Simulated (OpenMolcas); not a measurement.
# A workflow on CH2BN (SMILES BC#N)

Wanted: a series of 17 runs (HF/ANO-XS-MB, CASSCF(2,3)/ANO-XS-VDZ, SC-NEVPT2(1,3)/ANO-XS-VDZ, CASPT2(2,3)/ANO-XS-VDZ, CASPT2[IPEA 0](2,3)/ANO-XS-VDZ, SC-NEVPT2(2,3)/ANO-XS-VDZ, MC-PDFT[ftPBE](2,3)/ANO-XS-VDZ, MRCI(2,3)/ANO-XS-VDZ, and more) of CH2BN. 

The results are computed with OpenMolcas 26.06.

## 1. Starting point

The species is CH2BN (5 atoms), meant as a singlet with charge 0. SMILES: `BC#N`. Geometry: relaxed at PBE0-D4/def2-TZVP.

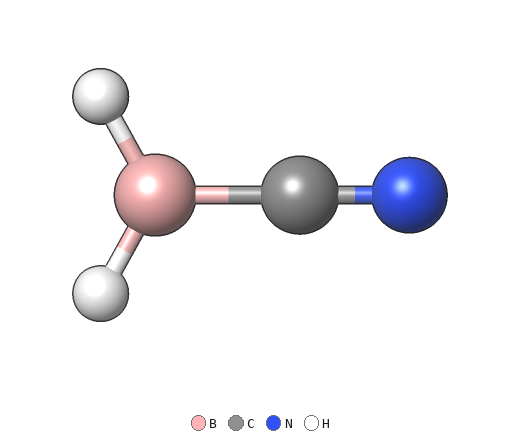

Viewed from a chosen angle; boron pink, carbon grey, nitrogen blue, hydrogen white.

## 2. A single-point energy at HF/ANO-XS-MB (DKH2) (run 1)

step1.inp reads:

```
&GATEWAY
Coord
5
angstrom
B       -0.219200       0.441300      -0.341900
C        0.352700      -0.696700       0.490700
N        0.786500      -1.559600       1.122200
H       -0.744300       0.187400      -1.377600
H       -0.125900       1.554000       0.065300
Basis=ANO-XS-MB
Group=NoSym
&SEWARD
Relativistic=R02E00
&SCF
PrOrbitals=1 1
```

Started as:

```sh
$ export MOLCAS_MEM=1860
$ pymolcas step1.inp > step1.log
```

The program printed, cut to the lines that bear on the results:

```text
--- Start Module: gateway ---
[...]
--- Stop Module: gateway /rc=_RC_ALL_IS_WELL_ ---
--- Start Module: seward ---
[...]
      Basis functions           17
--- Stop Module: seward /rc=_RC_ALL_IS_WELL_ ---
[...]
--- Start Module: scf ---
[...]
       Convergence after  12 Iterations
[...]
::    Total SCF energy                               -117.9280496819
[...]
      Total spin, S                                     0.0000000000
[...]
      Total electronic charge=   20.000000
      Total            charge=   -0.000000
[...]
      Dipole Moment (debye):
      Origin of the operator (angstrom)=    0.3063   -0.6043    0.4232
                   X= -5.7230E-01               Y=  1.1389E+00               Z= -8.3335E-01           Total=  1.5229E+00
      Quadrupole Moment (debye*angstrom):
[...]
--- Stop Module: scf /rc=_RC_ALL_IS_WELL_ ---
[...]
```

Wall time 2.7 s (1 thread of AMD EPYC 7R43 (Zen 3), shared host); peak memory 0.37 GiB.

## 3. The excited states at CASSCF(2,3)/ANO-XS-VDZ (DKH2, RICD fitting, 3 states averaged) (run 2)

step2.input reads:

```
&GATEWAY
 Coord
 5
 angstrom
 B       -0.219200       0.441300      -0.341900
 C        0.352700      -0.696700       0.490700
 N        0.786500      -1.559600       1.122200
 H       -0.744300       0.187400      -1.377600
 H       -0.125900       1.554000       0.065300
 Basis = ANO-XS-MB
 Group = NoSym

&SEWARD
 Relativistic = R02E00

&RASSCF
 FileOrb = $CurrDir/step1.ScfOrb
 Alter = 2
 1 9 10
 1 12 13
 Spin = 1
 Nactel = 2 0 0
 Inactive = 9
 Ras2 = 3
 CIRoot = 3 3 1
 OrbListing = Nothing
>>> COPY $Project.RunFile RUNFIL1
>>> COPY $Project.RasOrb INPORB

&GATEWAY
 Coord
 5
 angstrom
 B       -0.219200       0.441300      -0.341900
 C        0.352700      -0.696700       0.490700
 N        0.786500      -1.559600       1.122200
 H       -0.744300       0.187400      -1.377600
 H       -0.125900       1.554000       0.065300
 Basis = ANO-XS-VDZ
 Group = NoSym
 RICD

&SEWARD
 Relativistic = R02E00
>>> COPY $Project.RunFile RUNFIL2

&EXPBAS

&RASSCF
 FileOrb = $Project.ExpOrb
 Spin = 1
 Nactel = 2 0 0
 Inactive = 9
 Ras2 = 3
 CIRoot = 3 3 1
 OrbListing = Nothing
```

Started as:

```sh
$ export MOLCAS_MEM=1860
$ pymolcas step2.input > step2.log
```

The program printed, cut to the lines that bear on the results:

```text
--- Start Module: gateway ---
[...]
      Basis functions           17
[...]
      Number of active orbitals                  3
[...]
      Spin quantum number                      0.0
[...]
      Active orbitals                            3
[...]
      Number of CSFs                             6
[...]
      Number of root(s) required                 3
[...]
      Convergence after 13 iterations
[...]
      Natural orbitals and occupation numbers for root  1
      sym 1:   1.937894   0.061368   0.000738
      Natural orbitals and occupation numbers for root  2
      sym 1:   0.692647   1.282782   0.024572
      Natural orbitals and occupation numbers for root  3
      sym 1:   0.116486   1.386040   0.497474
[...]
::    RASSCF root number  1 Total energy:   -117.94509903
::    RASSCF root number  2 Total energy:   -117.64741904
::    RASSCF root number  3 Total energy:   -117.40408953
[...]
      Basis functions           31
[...]
      Convergence after 12 iterations
[...]
::    RASSCF root number  1 Total energy:   -118.15031485
::    RASSCF root number  2 Total energy:   -117.85834771
::    RASSCF root number  3 Total energy:   -117.62482145
[...]
      Total electronic charge=   20.000000
      Total            charge=   -0.000000
[...]
```

Wall time 8.1 s (1 thread of AMD EPYC 7R43 (Zen 3), shared host); peak memory 0.37 GiB.

The roots found:

| excited state | energy (eV) |
| --- | --- |
| 1 | 7.945 |
| 2 | 14.299 |

Runs 3 to 7 aren't shown in full; the table further down has their settings and results.

(Part 1 of 3 ends here.)
